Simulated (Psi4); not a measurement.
# One shape, several levels: HgH2 (SMILES [H][Hg][H])

Aim: a comparison of 6 runs (B2PLYP/def2-TZVP, BHLYP/def2-TZVP, CAM-B3LYP/def2-TZVP, PBE0/def2-TZVP, wB97M-V/def2-TZVP, wB97X/def2-TZVP) of HgH2. 

Program for the calculation: Psi4 1.11.

## 1. The system as given

The species is HgH2 (3 atoms), meant as a singlet with charge 0. As SMILES, `[H][Hg][H]`. The Hg1–H3 distance was set to 3.819 Å, away from the relaxed value. At this shape a bond of the SMILES string is far longer than usual.

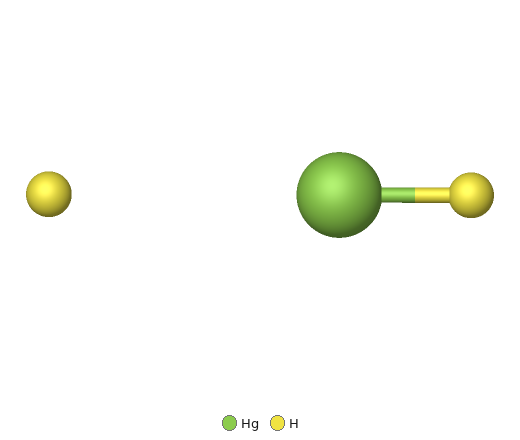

The structure, seen from a chosen angle (mercury green, hydrogen yellow).

## 2. The energy at B2PLYP/def2-TZVP (core potential, density fitting for correlation) (run 1)

Contents of job.json:

```json
{
 "schema_name": "qcschema_input",
 "schema_version": 1,
 "molecule": {
  "schema_name": "qcschema_molecule",
  "schema_version": 2,
  "symbols": ["Hg", "H", "H"],
  "geometry": [-0.0433163, -0.05428049, 3.93763933, -0.08078957, -0.10023863, 7.21134418, 0.03675517, 0.04558019, -3.27771107],
  "molecular_charge": 0,
  "molecular_multiplicity": 1,
  "fix_symmetry": "c1"
 },
 "driver": "energy",
 "model": {
  "method": "b2plyp",
  "basis": "def2-TZVP"
 },
 "keywords": {
  "puream": true,
  "e_convergence": 1e-09,
  "d_convergence": 1e-08,
  "scf_type": "pk",
  "dft_radial_points": 99,
  "dft_spherical_points": 590,
  "num_frozen_docc": 0
 }
}
```

Run with:

```console
$ psi4 --qcschema job.json -n 1 --memory 1600MB
```

stdout:

```text
[...]
    !!!  WARNING: ECP capability is in beta. Please check occupations closely.  !!!
[...]
  Running in c1 symmetry.
[...]
  Nuclear repulsion =    8.975038613129424
[...]
  Multiplicity = 1
[...]
  Nalpha       = 11
  Nbeta        = 11
[...]
    Number of basis functions: 55
[...]
   @RKS iter   1:  -154.07170325986218   -6.38239e-01   3.80958e-03 DIIS/ADIIS
[...]
   @RKS iter  12:  -154.14399819034097   -1.33582e-12   1.42619e-09 DIIS
[...]
  @RKS Final Energy:  -154.14399819034097
   => Energetics <=
    Nuclear Repulsion Energy =              8.9750386131294242
    One-Electron Energy =                -287.4666461539001148
    Two-Electron Energy =                 131.3368019289700044
    DFT Exchange-Correlation Energy =      -6.9891925785402744
    Empirical Dispersion Energy =           0.0000000000000000
    VV10 Nonlocal Energy =                  0.0000000000000000
    Total Energy =                       -154.1439981903409659
[...]
 Multipole Moments:
 ------------------------------------------------------------------------------------
     Multipole            Electronic (a.u.)      Nuclear  (a.u.)        Total (a.u.)
 ------------------------------------------------------------------------------------
 L = 1.  Multiply by 2.5417464519 to convert [e a0] to [Debye]
 Dipole X            :          0.0854382           -0.0567473            0.0286909
 Dipole Y            :          5.2592254           -3.5132864            1.7459389
 Dipole Z            :          0.0000001           -0.0000000            0.0000001
 Magnitude           :                                                    1.7461747
[...]
```

The result, in JSON:

```text
{
 "driver": "energy",
 "model": {
  "method": "b2plyp",
  "basis": "def2-TZVP"
 },
 "success": true,
 "return_result": -154.30632467809798,
 "properties": {
  "calcinfo_nbasis": 55,
  "calcinfo_nmo": 55,
  "calcinfo_nalpha": 11,
  "calcinfo_nbeta": 11,
  "calcinfo_natom": 3,
  "nuclear_repulsion_energy": 8.975038613129424,
  "return_energy": -154.30632467809798,
  "scf_one_electron_energy": -287.4666461539001,
  "scf_two_electron_energy": 131.33680192897,
  "scf_xc_energy": -6.989192578540274,
  "scf_dipole_moment": [0.028690944287395617, 1.7459389454723429, 8.826104309391447e-08],
  "scf_total_energy": -154.14399819034097,
  "scf_iterations": 12
 }
}
```

It took 5.1 s on 1 thread of Intel Xeon Platinum 8488C (Sapphire Rapids), shared host; peak memory 0.43 GiB.

## 3. Energy and forces at BHLYP/def2-TZVP (core potential) (run 2)

Contents of job.py:

```python
import psi4

psi4.set_memory('1600 MB')
psi4.set_num_threads(1)
psi4.core.set_output_file('psi4.out', False)

m = psi4.geometry("""
0 1
Hg    -0.022922    -0.028724     2.083709
H     -0.042752    -0.053044     3.816079
H      0.019450     0.024120    -1.734490
symmetry c1
no_reorient
no_com
""")

psi4.set_options({
    'basis': 'def2-TZVP',
    'puream': True,
    'e_convergence': 1e-09,
    'd_convergence': 1e-08,
    'scf_type': 'pk',
    'dft_radial_points': 99,
    'dft_spherical_points': 590,
})

e_tot, wfn = psi4.gradient('bhhlyp', return_wfn=True)
psi4.oeprop(wfn, 'DIPOLE', 'MULLIKEN_CHARGES', 'WIBERG_LOWDIN_INDICES')
print('gradient / Eh bohr^-1')
print(e_tot.np.round(6))
print(f'energy = {wfn.energy():.10f} Eh')
```

Run with:

```console
$ python job.py
```

psi4.out:

```text
[...]
    !!!  WARNING: ECP capability is in beta. Please check occupations closely.  !!!
[...]
  Running in c1 symmetry.
[...]
  Nuclear repulsion =    8.975038615945687
[...]
  Multiplicity = 1
[...]
  Nalpha       = 11
  Nbeta        = 11
[...]
    Number of basis functions: 55
[...]
   @RKS iter   1:  -154.29407988144007   -6.30220e-01   3.74977e-03 ADIIS/DIIS
[...]
   @RKS iter  12:  -154.35851203751858   -5.40012e-13   6.26931e-09 DIIS
[...]
  @RKS Final Energy:  -154.35851203751858
   => Energetics <=
    Nuclear Repulsion Energy =              8.9750386159456870
    One-Electron Energy =                -287.5474426953589386
    Two-Electron Energy =                 131.8224644291078675
    DFT Exchange-Correlation Energy =      -7.6085723872131590
    Empirical Dispersion Energy =           0.0000000000000000
    VV10 Nonlocal Energy =                  0.0000000000000000
    Total Energy =                       -154.3585120375185795
[...]
  -Total Gradient:
     Atom            X                  Y                   Z
    ------   -----------------  -----------------  -----------------
       1       -0.000067037809    -0.000089603665     0.006837013803
       2       -0.000180481628    -0.000219808731     0.015562862905
       3        0.000247521833     0.000309415486    -0.022400106096
[...]
  Mulliken Charges: (a.u.)
   Center  Symbol    Alpha    Beta     Spin     Total
       1    HG     9.87605  9.87605  0.00000  0.24790
       2     H     0.51978  0.51978  0.00000 -0.03956
       3     H     0.60417  0.60417  0.00000 -0.20834
   Total alpha = 11.00000, Total beta = 11.00000, Total charge = -0.00000
  Wiberg Bond Indices using Orthogonal Lowdin Orbitals:
[...]
```

Standard output:

```text
gradient / Eh bohr^-1
[[-6.7000e-05 -9.0000e-05  6.8370e-03]
 [-1.8000e-04 -2.2000e-04  1.5563e-02]
 [ 2.4800e-04  3.0900e-04 -2.2400e-02]]
energy = -154.3585120375 Eh
```

Run time: 6.6 s. Hardware: 1 thread of Intel Xeon Platinum 8488C (Sapphire Rapids), shared host; peak memory 0.44 GiB.

Runs 3 to 5 aren't shown in full; the table further down has their settings and results.

## 4. Energy and forces at wB97X/def2-TZVP (core potential) (run 6)

Contents of job.py:

```python
import psi4

psi4.set_memory('1600 MB')
psi4.set_num_threads(1)
psi4.set_output_file('output.dat', False)

geom = psi4.geometry("""
0 1
Hg    -0.04331630    -0.05428049     3.93763933
H     -0.08078957    -0.10023863     7.21134418
H      0.03675517     0.04558019    -3.27771107
units au
symmetry c1
""")

psi4.set_options({
    'basis': 'def2-TZVP',
    'reference': 'rks',
    'puream': True,
    'e_convergence': 1e-09,
    'd_convergence': 1e-08,
    'scf_type': 'pk',
    'dft_radial_points': 99,
    'dft_spherical_points': 590,
})

e_tot = psi4.gradient("WB97X")
print('gradient / Eh bohr^-1')
print(e_tot.np.round(6))
```

Run with:

```console
$ python job.py
```

output.dat:

```text
[...]
    !!!  WARNING: ECP capability is in beta. Please check occupations closely.  !!!
[...]
  Running in c1 symmetry.
[...]
  Nuclear repulsion =    8.975038613129424
[...]
  Multiplicity = 1
[...]
  Nalpha       = 11
  Nbeta        = 11
[...]
    Number of basis functions: 55
[...]
   @RKS iter   1:  -154.41479617805442   -7.21039e-01   4.16642e-03 DIIS/ADIIS
[...]
   @RKS iter  11:  -154.51057527560323   -1.68257e-11   6.67463e-09 DIIS
[...]
    Orbital Energies [Eh]
    ---------------------
    Doubly Occupied:
       1A     -4.638801     2A     -2.780234     3A     -2.777578
       4A     -2.777578     5A     -0.640805     6A     -0.610854
       7A     -0.610854     8A     -0.608363     9A     -0.608363
      10A     -0.480520    11A     -0.278774
[...]
  @RKS Final Energy:  -154.51057527560323
   => Energetics <=
    Nuclear Repulsion Energy =              8.9750386131294242
    One-Electron Energy =                -287.4234610095620042
    Two-Electron Energy =                 133.4558803517828665
    DFT Exchange-Correlation Energy =      -9.5180332309535167
    Empirical Dispersion Energy =           0.0000000000000000
    VV10 Nonlocal Energy =                  0.0000000000000000
    Total Energy =                       -154.5105752756032302
[...]
  -Total Gradient:
     Atom            X                  Y                   Z
    ------   -----------------  -----------------  -----------------
       1        0.000145791770     0.009524710090     0.000000000238
       2        0.000328602922     0.019269980583    -0.000000000063
       3       -0.000437668056    -0.026635750707    -0.000000000031
[...]
```

The script printed:

```text
gradient / Eh bohr^-1
[[ 0.000146  0.009525  0.      ]
 [ 0.000329  0.01927  -0.      ]
 [-0.000438 -0.026636 -0.      ]]
```

Run time: 8.4 s. Hardware: 1 thread of Intel Xeon Platinum 8488C (Sapphire Rapids), shared host; peak memory 0.45 GiB.

## 5. Overview of the runs

```
run                                                               level      task  fitting correlation  energy (Eh)  HOMO energy (eV)  LUMO energy (eV)  HOMO–LUMO gap (eV)  wall time
  1  B2PLYP/def2-TZVP (core potential, density fitting for correlation)    energy      density fitting  -154.306325             -6.32             -3.18                3.15      5.1 s
  2                                    BHLYP/def2-TZVP (core potential)  gradient                    –  -154.358512             -6.43             -3.43                2.99      6.6 s
  3                                CAM-B3LYP/def2-TZVP (core potential)  gradient                    –  -154.449444             -6.84             -3.31                3.53       12 s
  4                                     PBE0/def2-TZVP (core potential)    energy                    –  -154.496129             -5.88             -4.02                1.86      7.5 s
  5                                  wB97M-V/def2-TZVP (core potential)    energy                    –  -154.391128             -7.37             -2.48                4.89       23 s
  6                                    wB97X/def2-TZVP (core potential)  gradient                    –  -154.510575             -7.59             -2.53                5.05      8.4 s
```

## 6. Results

```
                       quantity          value
            run 6: total energy  -154.51058 Eh
           run 6: dipole moment         4.71 D
             run 6: HOMO energy       -7.59 eV
             run 6: LUMO energy       -2.53 eV
           run 6: HOMO–LUMO gap        5.05 eV
run 6: largest force on an atom     1.370 eV/Å
```

In words: Over runs 2, 3, 4, 5, 6 the dipole moment (its size) runs from 3.80 D (PBE0/def2-TZVP) to 4.71 D (wB97X/def2-TZVP). The HOMO–LUMO gap runs from 1.86 eV (PBE0/def2-TZVP) to 5.05 eV (wB97X/def2-TZVP). Totals of different functionals can't be ranked against each other. In runs 1, 2, 3, 4, 5, 6 a closed-shell determinant meets a far-stretched bond, which it describes badly. All runs together took 62 s, the longest 23 s.
